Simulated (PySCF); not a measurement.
Run report: C7H9S (charge +1), excited-state calculation

- system: C7H9S, charge +1, SMILES CCc1cccc[s+]1
- method: TDDFT PBE0/def2-SVPD, vertical, gas phase, core orbitals frozen in the response (PySCF 2.14.0)

The geometry comes from this level: GFN2-xTB.

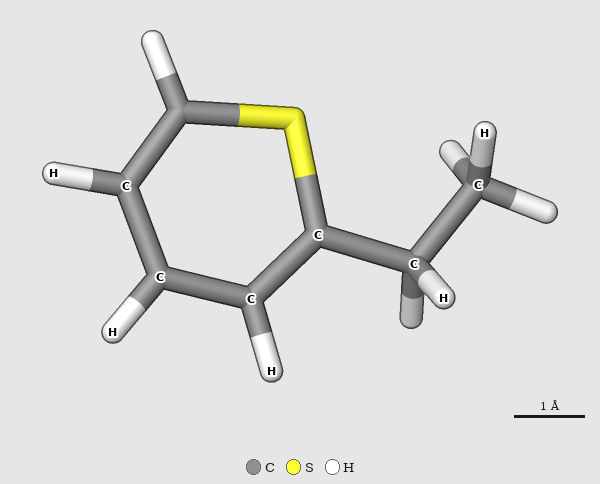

**Figure 1.** The structure as given in the input (stick view, seen at a tilt). Bond lengths as drawn: C–C 1.37 to 1.52 Å, C–H 1.08 to 1.10 Å and C–S 1.70 to 1.71 Å.

### Key numbers

| quantity | value |
| --- | --- |
| outcome | converged |
| total energy | −669.322337 hartree |
| HOMO | −12.93 eV |
| LUMO | −7.49 eV |
| mean polarisability | 92.31 a.u. |
| lowest singlet excitation | 4.66 eV |
| hardware | 1 CPU thread, shared host |
| wall time | 40 s |
| peak memory | 0.96 GiB |

### The input
```
{"job": {"kind": "uv", "xc": "PBE0", "basis": "def2-SVPD", "nstates": 6, "ntriplets": 2}, "charge": 1, "multiplicity": 1}
C     -2.506968     0.938984    -0.086517
C     -1.700755    -0.320772    -0.361266
C     -0.242523    -0.189076    -0.100393
C      0.621744    -1.263039    -0.254218
C      1.986161    -1.208527    -0.035028
C      2.643741    -0.045563     0.375404
C      1.983403     1.131011     0.590697
S      0.312119     1.349462     0.394429
H     -2.183094     1.761419    -0.721777
H     -2.417006     1.241933     0.955087
H     -3.557802     0.753883    -0.290834
H     -2.085539    -1.149354     0.242968
H     -1.835115    -0.626764    -1.405035
H      0.187587    -2.203412    -0.567410
H      2.570031    -2.104358    -0.186479
H      3.712647    -0.075667     0.530666
H      2.504372     2.021868     0.909797
```

The first line tells a small driver script what to run in PySCF; the rest is the geometry in Å.

Run as:
```bash
OMP_NUM_THREADS=1 python <driver script> task.json out
```

### The program's output
```
coarse grid: 14808 points
cycle   1  E = -669.2090236530  dE =  1.472e+00  |g| = 3.523e-01  |ddm| = 9.476e+00
cycle   2  E = -669.1814208740  dE =  2.760e-02  |g| = 4.716e-01  |ddm| = 2.547e+00
cycle   3  E = -669.2424771418  dE = -6.106e-02  |g| = 9.265e-02  |ddm| = 1.368e+00
cycle   4  E = -669.2447282636  dE = -2.251e-03  |g| = 3.778e-02  |ddm| = 3.285e-01
cycle   5  E = -669.2451093896  dE = -3.811e-04  |g| = 8.232e-03  |ddm| = 9.681e-02
cycle   6  E = -669.2451235645  dE = -1.417e-05  |g| = 4.459e-03  |ddm| = 2.785e-02
cycle   7  E = -669.2451293411  dE = -5.777e-06  |g| = 6.345e-04  |ddm| = 1.113e-02
final grid: 138552 points
cycle   8  E = -669.3223133786  dE = -3.251e-05  |g| = 9.189e-03  |ddm| = 2.062e-01
cycle   9  E = -669.3222900265  dE =  2.335e-05  |g| = 1.263e-02  |ddm| = 5.608e-02
cycle  10  E = -669.3223359243  dE = -4.590e-05  |g| = 1.631e-03  |ddm| = 3.787e-02
cycle  11  E = -669.3223367581  dE = -8.338e-07  |g| = 3.294e-04  |ddm| = 5.289e-03
cycle  12  E = -669.3223367837  dE = -2.562e-08  |g| = 1.260e-04  |ddm| = 1.232e-03
cycle  13  E = -669.3223367877  dE = -3.973e-09  |g| = 2.838e-05  |ddm| = 3.393e-04
cycle  14  E = -669.3223367879  dE = -2.112e-10  |g| = 1.019e-05  |ddm| = 9.963e-05
```

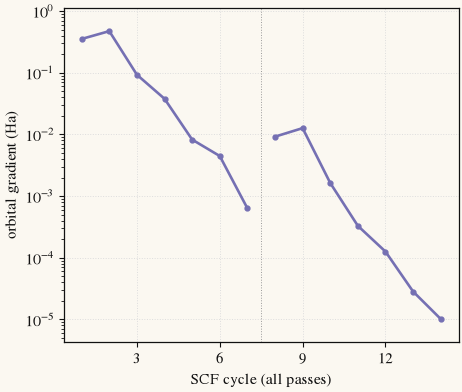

**Figure 2.** Convergence of the self-consistent field: orbital gradient against the SCF cycle. The dotted line marks the change from a coarse to the final integration grid. The first 7 cycles use a coarse grid, the final grid takes over at cycle 8, and the field converges after 14 cycles in all.

```
converged SCF energy = -669.3223367879

Static polarisability (au): isotropic 92.306, principal 57.005 97.291 122.623

Singlet excitations
state   eV       nm        f      main configurations
  1   4.6625    265.9   0.11527   H->L 0.92
  2   5.4976    225.5   0.03829   H-1->L 0.72, H->L+1 0.26
  3   5.5104    225.0   0.00081   H-2->L 0.91
  4   5.8876    210.6   0.00204   H-4->L 0.83
  5   6.0205    205.9   0.04344   H-3->L 0.85
  6   6.3879    194.1   0.00100   H-6->L 0.83

Triplet excitations (Tamm-Dancoff, eV): 3.3582 3.7655
```

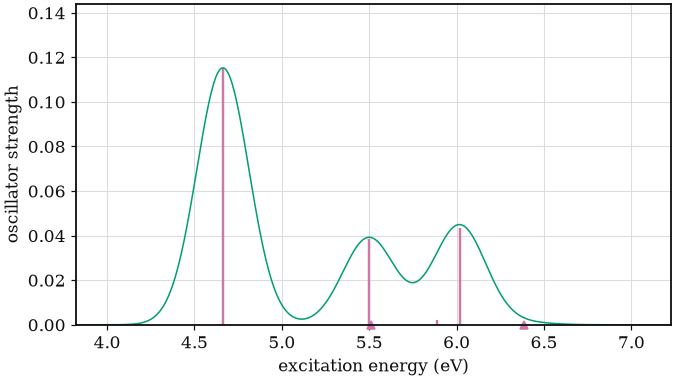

**Figure 3.** Computed excitations as sticks (degenerate states added up, dark ones marked on the axis), with a Gaussian envelope of 0.35 eV full width at half maximum, scaled to the tallest. Of the 6 states the lowest lies at 4.66 eV (f = 0.115); the strongest line is at 4.66 eV, or 266 nm (f = 0.115).

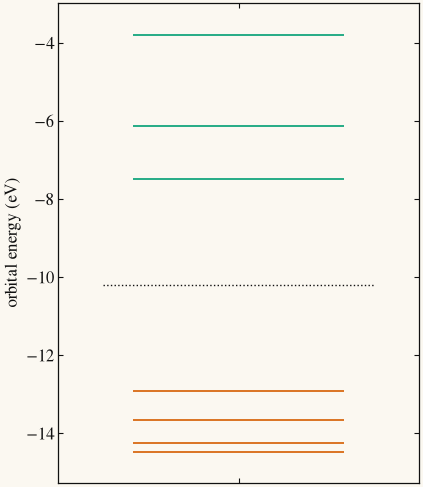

**Figure 4.** Orbital energies near the frontier; the dotted line parts filled from empty levels, and levels within 0.02 eV of each other stand side by side. Highest filled −12.93 eV, lowest empty −7.49 eV, 5.44 eV apart.

Hardware: one thread of Arm Neoverse V2. The machine was shared with other jobs.
